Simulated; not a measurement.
**Geometry relaxation, with input and output: GeH₅F**

- system: GeH₅F
- method: RKS PBE/def2-SVP

The input holds or restrains some coordinates. It belongs to a series of runs on one base structure; here: pulled along the bonds that form and break, towards end A. Figures and captions count atoms from 1; the log counts them from 0 in places.

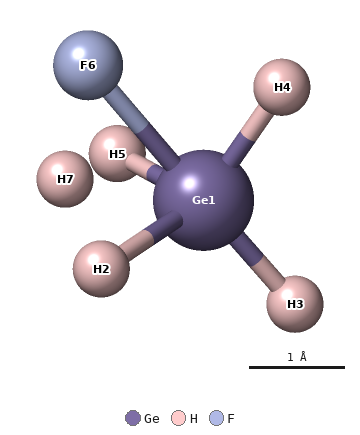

The input geometry (ball-and-stick view, seen at a tilt; atoms are numbered from 1 in the order of the input). Sticks mark near contacts.

**Results in brief**

| quantity | value |
| --- | --- |
| outcome | converged under the restraints of the input |
| total energy | −59295.0589 eV |
| mean-field energy | −59295.0589 eV |
| largest force (length of the vector) at the end, held atoms and coordinates included | 0.470 eV/Å |
| hardware | 1 thread of Arm Neoverse V1, 24 GiB of memory available, shared host |
| wall time | 16 s |
| peak memory | 0.12 GiB |

**The input**
```yaml
crystal:
  periodic: [false, false, false]
  atoms:
    - { symbol: Ge, position_ang: [0.0, 0.0, 0.0] }
    - { symbol: H, position_ang: [0.0, 0.0, 1.9] }
    - { symbol: H, position_ang: [1.4616, 0.0, -0.5162] }
    - { symbol: H, position_ang: [-0.73, 1.2648, -0.5162] }
    - { symbol: H, position_ang: [-0.73, -1.2648, -0.5162] }
    - { symbol: F, position_ang: [-1.879, 0.0, 0.6243] }
    - { symbol: H, position_ang: [-1.0089, 0.0, 1.7574] }
basis:
  gaussian: { orbitals: def2-SVP }
hamiltonian:
  xc: pbe
relax:
  f_tol: 0.15
  max_steps: 25
  restrain:
    - { distance: [0, 5], at: 2.88, k: 30.0 }
    - { distance: [6, 1], at: 1.86, k: 30.0 }
    - { distance: [0, 1], at: 1.55, k: 30.0 }
    - { distance: [6, 5], at: 0.92, k: 30.0 }
```

Command:
```bash
dft run input.yaml --threads 1 --pin off --max-ram 2048MiB --backend cpu --events-out ev --progress --plain --runs-dir out
```

**The program's output**
```
The last accepted step is kept in [file] (removed where the run ends without a failure and the disk answers)
Engine: dft, aarch64-unknown-linux-gnu
Functional definition: PBE
  parameter kappa = 0.804
  parameter beta = 0.06672455060314922
  exchange = pbe_x(kappa = kappa, mu = beta*pi^2/3)
  correlation = pbe_c(beta = beta)
789 factors; their error is unknown
mean field evaluation 1: about -59289.4213 eV, gradient 4.2e1 eV
mean field evaluation 2: about -59202.0764 eV, gradient 1.9e2 eV
mean field evaluation 4: about -59292.2632 eV, gradient 9.5e0 eV
mean field evaluation 8: about -59292.3740 eV, gradient 1.4e-1 eV
mean field evaluation 16: about -59292.3283 eV, gradient 3.1e-5 eV
mean field -59292.32826555 eV, -2178.9528739754 hartree, gradient 3.1e-5 eV, S^2 0.000000; 0 other end points of the search recorded, 0 dependent functions left out
the calculation of the forces begins
reference -59292.32829553 eV, -2178.9528750770 hartree; 23, 23 occupied and 48, 48 virtual orbitals, 789 factors
relax step   1: F+E_penalty+E_count = -59292.32826555 eV  Δ(F+E_penalty+E_count) = +0.000e0 eV  max|allowed force component| = 3.126e0 eV/Å  E_restraint = 28.47919226 eV  max|allowed force component, restraints' pulls added| = 3.417e1 eV/Å  Δτ_max = 0.0000 Å  (27 SCF iters, accepted)
  distance Ge 0 - F 5 = 1.9800 Å
  distance H 6 - H 1 = 1.0189 Å
  distance Ge 0 - H 1 = 1.9000 Å
  distance H 6 - F 5 = 1.4286 Å
these checks for a lower state are left out or cut short: starts, cluster_reference, orbital_swaps, neighbouring_geometries, increment
789 factors; their error is unknown
mean field -59293.07554687 eV, -2178.9803360575 hartree, gradient 1.7e-5 eV, S^2 0.000000; 0 other end points of the search recorded, 0 dependent functions left out
the calculation of the forces begins
reference -59293.07557679 eV, -2178.9803371568 hartree; 23, 23 occupied and 48, 48 virtual orbitals, 789 factors
relax step   2: F+E_penalty+E_count = -59293.07554687 eV  Δ(F+E_penalty+E_count) = -7.473e-1 eV  max|allowed force component| = 4.135e0 eV/Å  E_restraint = 13.27037826 eV  max|allowed force component, restraints' pulls added| = 2.390e1 eV/Å  Δτ_max = 0.1950 Å  (33 SCF iters, accepted)
  distance Ge 0 - F 5 = 2.2170 Å
  distance H 6 - H 1 = 1.3307 Å
  distance Ge 0 - H 1 = 1.8187 Å
  distance H 6 - F 5 = 1.2246 Å
these checks for a lower state are left out or cut short: starts, cluster_reference, orbital_swaps, neighbouring_geometries, increment
789 factors; their error is unknown
mean field evaluation 32: about -59293.9945 eV, gradient 1.2e-5 eV
mean field -59293.99453554 eV, -2179.0141082680 hartree, gradient 1.4e-5 eV, S^2 0.000000; 0 other end points of the search recorded, 0 dependent functions left out
the calculation of the forces begins
reference -59293.99456546 eV, -2179.0141093677 hartree; 23, 23 occupied and 48, 48 virtual orbitals, 789 factors
relax step   3: F+E_penalty+E_count = -59293.99453554 eV  Δ(F+E_penalty+E_count) = -9.190e-1 eV  max|allowed force component| = 4.327e0 eV/Å  E_restraint = 4.13925659 eV  max|allowed force component, restraints' pulls added| = 1.157e1 eV/Å  Δτ_max = 0.1949 Å  (31 SCF iters, accepted)
  distance Ge 0 - F 5 = 2.4609 Å
  distance H 6 - H 1 = 1.6104 Å
  distance Ge 0 - H 1 = 1.7182 Å
  distance H 6 - F 5 = 1.0184 Å
these checks for a lower state are left out or cut short: starts, cluster_reference, orbital_swaps, neighbouring_geometries, increment
789 factors; their error is unknown
mean field -59294.61453023 eV, -2179.0368926528 hartree, gradient 6.8e-5 eV, S^2 0.000000; 0 other end points of the search recorded, 0 dependent functions left out
the calculation of the forces begins
reference -59294.61455980 eV, -2179.0368937393 hartree; 23, 23 occupied and 48, 48 virtual orbitals, 789 factors
relax step   4: F+E_penalty+E_count = -59294.61453023 eV  Δ(F+E_penalty+E_count) = -6.200e-1 eV  max|allowed force component| = 3.256e0 eV/Å  E_restraint = 0.60446735 eV  max|allowed force component, restraints' pulls added| = 6.190e0 eV/Å  Δτ_max = 0.1949 Å  (29 SCF iters, accepted)
  distance Ge 0 - F 5 = 2.6943 Å
  distance H 6 - H 1 = 1.8079 Å
  distance Ge 0 - H 1 = 1.6054 Å
  distance H 6 - F 5 = 0.9255 Å
these checks for a lower state are left out or cut short: starts, cluster_reference, orbital_swaps, neighbouring_geometries, increment
789 factors; their error is unknown
mean field -59295.00643045 eV, -2179.0512947203 hartree, gradient 5.7e-6 eV, S^2 0.000000; 0 other end points of the search recorded, 0 dependent functions left out
the calculation of the forces begins
reference -59295.00645980 eV, -2179.0512957986 hartree; 23, 23 occupied and 48, 48 virtual orbitals, 789 factors
relax step   5: F+E_penalty+E_count = -59295.00643045 eV  Δ(F+E_penalty+E_count) = -3.919e-1 eV  max|allowed force component| = 8.589e-1 eV/Å  E_restraint = 0.00584342 eV  max|allowed force component, restraints' pulls added| = 1.175e0 eV/Å  Δτ_max = 0.1931 Å  (28 SCF iters, accepted)
  distance Ge 0 - F 5 = 2.8647 Å
  distance H 6 - H 1 = 1.8674 Å
  distance Ge 0 - H 1 = 1.5592 Å
  distance H 6 - F 5 = 0.9240 Å
these checks for a lower state are left out or cut short: starts, cluster_reference, orbital_swaps, neighbouring_geometries, increment
789 factors; their error is unknown
mean field -59295.05395167 eV, -2179.0530410928 hartree, gradient 7.2e-6 eV, S^2 0.000000; 0 other end points of the search recorded, 0 dependent functions left out
the calculation of the forces begins
reference -59295.05398140 eV, -2179.0530421853 hartree; 23, 23 occupied and 48, 48 virtual orbitals, 789 factors
relax step   6: F+E_penalty+E_count = -59295.05395167 eV  Δ(F+E_penalty+E_count) = -4.752e-2 eV  max|allowed force component| = 5.187e-1 eV/Å  E_restraint = 0.00465167 eV  max|allowed force component, restraints' pulls added| = 3.584e-1 eV/Å  Δτ_max = 0.1495 Å  (26 SCF iters, accepted)
  distance Ge 0 - F 5 = 2.8861 Å
  distance H 6 - H 1 = 1.8582 Å
  distance Ge 0 - H 1 = 1.5551 Å
  distance H 6 - F 5 = 0.9356 Å
these checks for a lower state are left out or cut short: starts, cluster_reference, orbital_swaps, neighbouring_geometries, increment
789 factors; their error is unknown
mean field evaluation 64: about -59295.0552 eV, gradient 3.8e-5 eV
mean field -59295.05517863 eV, -2179.0530861827 hartree, gradient 3.8e-5 eV, S^2 0.000000; 0 other end points of the search recorded, 0 dependent functions left out
the calculation of the forces begins
reference -59295.05520841 eV, -2179.0530872771 hartree; 23, 23 occupied and 48, 48 virtual orbitals, 789 factors
relax step   7: F+E_penalty+E_count = -59295.05517863 eV  Δ(F+E_penalty+E_count) = -1.227e-3 eV  max|allowed force component| = 5.070e-1 eV/Å  E_restraint = 0.00242168 eV  max|allowed force component, restraints' pulls added| = 1.704e-1 eV/Å  Δτ_max = 0.0416 Å  (24 SCF iters, accepted)
  distance Ge 0 - F 5 = 2.8865 Å
  distance H 6 - H 1 = 1.8601 Å
  distance Ge 0 - H 1 = 1.5536 Å
  distance H 6 - F 5 = 0.9303 Å
these checks for a lower state are left out or cut short: starts, cluster_reference, orbital_swaps, neighbouring_geometries, increment
789 factors; their error is unknown
mean field -59295.05953847 eV, -2179.0532464040 hartree, gradient 4.6e-5 eV, S^2 0.000000; 0 other end points of the search recorded, 0 dependent functions left out
the calculation of the forces begins
reference -59295.05956822 eV, -2179.0532474973 hartree; 23, 23 occupied and 48, 48 virtual orbitals, 789 factors
relax step   8: F+E_penalty+E_count = -59295.05953847 eV  Δ(F+E_penalty+E_count) = -4.360e-3 eV  max|allowed force component| = 3.335e-1 eV/Å  E_restraint = 0.00389093 eV  max|allowed force component, restraints' pulls added| = 2.487e-1 eV/Å  Δτ_max = 0.0332 Å  (23 SCF iters, accepted)
  distance Ge 0 - F 5 = 2.8857 Å
  distance H 6 - H 1 = 1.8572 Å
  distance Ge 0 - H 1 = 1.5542 Å
  distance H 6 - F 5 = 0.9342 Å
these checks for a lower state are left out or cut short: starts, cluster_reference, orbital_swaps, neighbouring_geometries, increment
789 factors; their error is unknown
mean field -59295.05889676 eV, -2179.0532228216 hartree, gradient 4.9e-5 eV, S^2 0.000000; 0 other end points of the search recorded, 0 dependent functions left out
the calculation of the forces begins
reference -59295.05892652 eV, -2179.0532239152 hartree; 23, 23 occupied and 48, 48 virtual orbitals, 789 factors
relax step   9: F+E_penalty+E_count = -59295.05889676 eV  Δ(F+E_penalty+E_count) = +6.417e-4 eV  max|allowed force component| = 4.538e-1 eV/Å  E_restraint = 0.00279662 eV  max|allowed force component, restraints' pulls added| = 4.539e-3 eV/Å  Δτ_max = 0.0058 Å  (24 SCF iters, accepted)
```

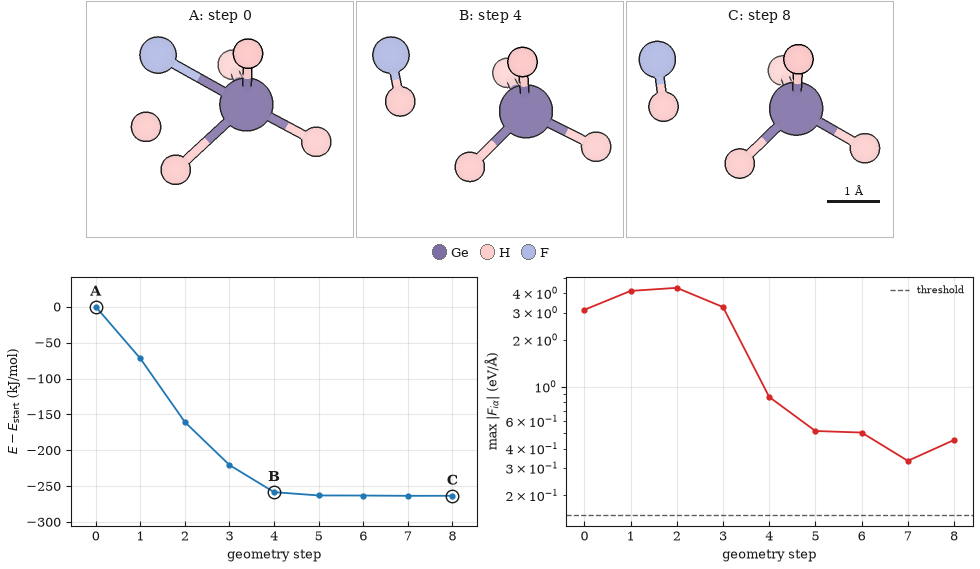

Frames of the restrained relaxation (ball-and-stick view, seen on its broad side) above the curves, on which the letters mark them (the first geometry is step 0 here and step 1 in the log).

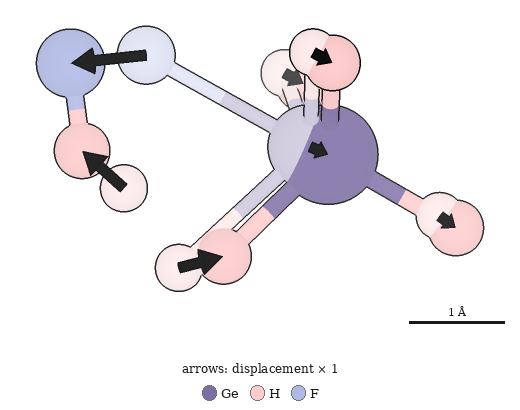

Start (faint) and end (solid) with the displacements as black arrows, at true length (ball-and-stick view, seen on its broad side). The two geometries are laid on each other by the best rigid fit. After 8 geometry steps the energy has fallen by 263.5 kJ/mol. The largest force component goes from 3.1 to 0.45 eV/Å. The atom that moves furthest after the best rigid fit is F6 (0.81 Å). Largest moves by element: F 0.81 Å, H 0.59 Å, Ge 0.21 Å. Among the contacts that change: Ge1–F6 1.980 → 2.887 Å, F6–H7 1.429 → 0.931 Å, Ge1–H2 1.900 → 1.554 Å, Ge1–H4 1.549 → 1.542 Å. New bonds form: F6–H7 (1.43 → 0.93 Å). Bonds break: Ge1–F6 (1.98 → 2.89 Å). Among the angles that change: H2–Ge1–H3 109.5° → 106.2°, H4–Ge1–H5 109.5° → 111.9°. (Atoms are counted from 1 in the order of the input.)

```
  distance Ge 0 - F 5 = 2.8865 Å
  distance H 6 - H 1 = 1.8595 Å
  distance Ge 0 - H 1 = 1.5535 Å
  distance H 6 - F 5 = 0.9315 Å
789 factors; their error is unknown
mean field -59295.05889676 eV, -2179.0532228216 hartree, gradient 4.9e-5 eV, S^2 0.000000; 1 other end points of the search recorded, 0 dependent functions left out
the calculation of the forces begins
reference -59295.05892652 eV, -2179.0532239152 hartree; 23, 23 occupied and 48, 48 virtual orbitals, 789 factors
Total energy: -59295.05892652 eV, -2179.0532239152 hartree
Atom 0 at     0.200696     0.000004    -0.071720 Å, force     0.173551     0.000025    -0.192436 eV/Å
Atom 1 at     0.204412     0.000015     1.481820 Å, force    -0.013228    -0.000007     0.107693 eV/Å
Atom 2 at     1.690011     0.000001    -0.508015 Å, force    -0.000121    -0.000006     0.000015 eV/Å
Atom 3 at    -0.487862     1.277861    -0.592962 Å, force    -0.000015     0.000030    -0.000642 eV/Å
Atom 4 at    -0.487857    -1.277866    -0.592939 Å, force    -0.000029    -0.000044    -0.000647 eV/Å
Atom 5 at    -2.375848     0.000049     1.229577 Å, force    -0.453773     0.000025    -0.122017 eV/Å
Atom 6 at    -1.629851    -0.000064     1.787339 Å, force     0.293615    -0.000023     0.208033 eV/Å
Dipole moment:     0.220329    -0.000035     0.145312 e Å
```

**Trajectory as extended XYZ (Å, eV, eV/Å), 9 frames, from step=1 to step=9**
```
7
Properties=species:S:1:pos:R:3:forces:R:3 step=1 energy=-59292.32827
Ge    0.0000    0.0000    0.0000   -1.4786   0.0000  -1.2550
H     0.0000    0.0000    1.9000   -0.2652   0.0000  -0.4265
H     1.4616    0.0000   -0.5162    0.6914   0.0000   0.9286
H    -0.7300    1.2648   -0.5162    0.9952   0.5477  -0.4142
H    -0.7300   -1.2648   -0.5162    0.9952  -0.5477  -0.4142
F    -1.8790    0.0000    0.6243   -1.0446   0.0000   3.1258
H    -1.0089    0.0000    1.7574    0.1065   0.0000  -1.5445
7
Properties=species:S:1:pos:R:3:forces:R:3 step=2 energy=-59293.07555
Ge    0.1017    0.0000    0.0180   -2.3726   0.0000   0.0064
H     0.1360    0.0000    1.8364   -0.1127   0.0000  -1.4799
H     1.4815    0.0000   -0.5111    1.6721   0.0000   0.0017
H    -0.7151    1.2635   -0.5169    1.0546  -0.2198   0.1553
H    -0.7151   -1.2635   -0.5169    1.0546   0.2198   0.1553
F    -1.9907    0.0000    0.7509    0.8317   0.0000   4.1346
H    -1.1845    0.0000    1.6727   -2.1278   0.0000  -2.9733
7
Properties=species:S:1:pos:R:3:forces:R:3 step=3 energy=-59293.99454
Ge    0.2191    0.0000    0.0353   -4.3270   0.0000   0.6878
H     0.2378    0.0000    1.7533    0.1292   0.0000  -1.5766
H     1.5153    0.0000   -0.5225    2.9538   0.0000  -0.8949
H    -0.7014    1.2526   -0.5088    1.2514  -0.6874   0.4598
H    -0.7014   -1.2526   -0.5088    1.2514   0.6874   0.4598
F    -2.0905    0.0000    0.8848    0.7541   0.0000   2.6070
H    -1.3652    0.0000    1.5998   -2.0129   0.0000  -1.7428
7
Properties=species:S:1:pos:R:3:forces:R:3 step=4 energy=-59294.61453
Ge    0.2732    0.0000    0.0361   -3.2557   0.0000  -0.1312
H     0.3013    0.0000    1.6413    0.0769   0.0000  -0.6559
H     1.6017    0.0000   -0.5541    1.7602   0.0000  -0.5713
H    -0.6594    1.2261   -0.4897    1.0416  -0.5419   0.4235
H    -0.6594   -1.2261   -0.4897    1.0416   0.5419   0.4235
F    -2.2382    0.0000    1.0119   -1.1284   0.0000  -0.1088
H    -1.5055    0.0000    1.5773    0.4638   0.0000   0.6203
7
Properties=species:S:1:pos:R:3:forces:R:3 step=5 energy=-59295.00643
Ge    0.2296    0.0000   -0.0418    0.0900   0.0000   0.1058
H     0.2686    0.0000    1.5169    0.0531   0.0000   0.0562
H     1.6720    0.0000   -0.5745    0.1534   0.0000  -0.0144
H    -0.5420    1.2366   -0.4750   -0.0399   0.3885  -0.1878
H    -0.5420   -1.2366   -0.4750   -0.0399  -0.3885  -0.1878
F    -2.3775    0.0000    1.1455   -0.8589   0.0000  -0.3052
H    -1.5950    0.0000    1.6369    0.6422   0.0000   0.5333
7
Properties=species:S:1:pos:R:3:forces:R:3 step=6 energy=-59295.05395
Ge    0.1782    0.0000   -0.0845    0.5187   0.0000  -0.0915
H     0.2110    0.0000    1.4703   -0.1042   0.0000   0.1132
H     1.6879    0.0000   -0.4854   -0.1453   0.0000  -0.0349
H    -0.4794    1.2944   -0.5976   -0.0671  -0.0201  -0.0322
H    -0.4794   -1.2944   -0.5976   -0.0671   0.0201  -0.0322
F    -2.3842    0.0000    1.2438   -0.2729   0.0000  -0.0084
H    -1.6204    0.0000    1.7842    0.1378   0.0000   0.0861
7
Properties=species:S:1:pos:R:3:forces:R:3 step=7 energy=-59295.05518
Ge    0.2167    0.0000   -0.0688    0.0068   0.0000  -0.2226
H     0.1868    0.0000    1.4845    0.0805   0.0000   0.0865
H     1.6987    0.0000   -0.5239    0.0217   0.0000   0.0463
H    -0.4894    1.2670   -0.5956    0.0386   0.0245   0.0064
H    -0.4894   -1.2670   -0.5956    0.0386  -0.0245   0.0064
F    -2.3651    0.0000    1.2221   -0.5070   0.0000  -0.1521
H    -1.6445    0.0000    1.8104    0.3209   0.0000   0.2291
7
Properties=species:S:1:pos:R:3:forces:R:3 step=8 energy=-59295.05954
Ge    0.1987    0.0000   -0.0706    0.2075   0.0000  -0.1911
H     0.2068    0.0000    1.4836   -0.0230   0.0000   0.1010
H     1.6887    0.0000   -0.5082   -0.0138   0.0000   0.0044
H    -0.4882    1.2782   -0.5915   -0.0072   0.0058  -0.0016
H    -0.4882   -1.2782   -0.5915   -0.0072  -0.0058  -0.0016
F    -2.3780    0.0000    1.2284   -0.3335   0.0000  -0.0343
H    -1.6261    0.0000    1.7828    0.1773   0.0000   0.1231
7
Properties=species:S:1:pos:R:3:forces:R:3 step=9 energy=-59295.05890
Ge    0.2007    0.0000   -0.0717    0.1736   0.0000  -0.1924
H     0.2044    0.0000    1.4818   -0.0132   0.0000   0.1077
H     1.6900    0.0000   -0.5080   -0.0001   0.0000   0.0000
H    -0.4879    1.2779   -0.5930    0.0000   0.0000  -0.0006
H    -0.4879   -1.2779   -0.5929    0.0000   0.0000  -0.0006
F    -2.3758    0.0000    1.2296   -0.4538   0.0000  -0.1220
H    -1.6299   -0.0001    1.7873    0.2936   0.0000   0.2080
```
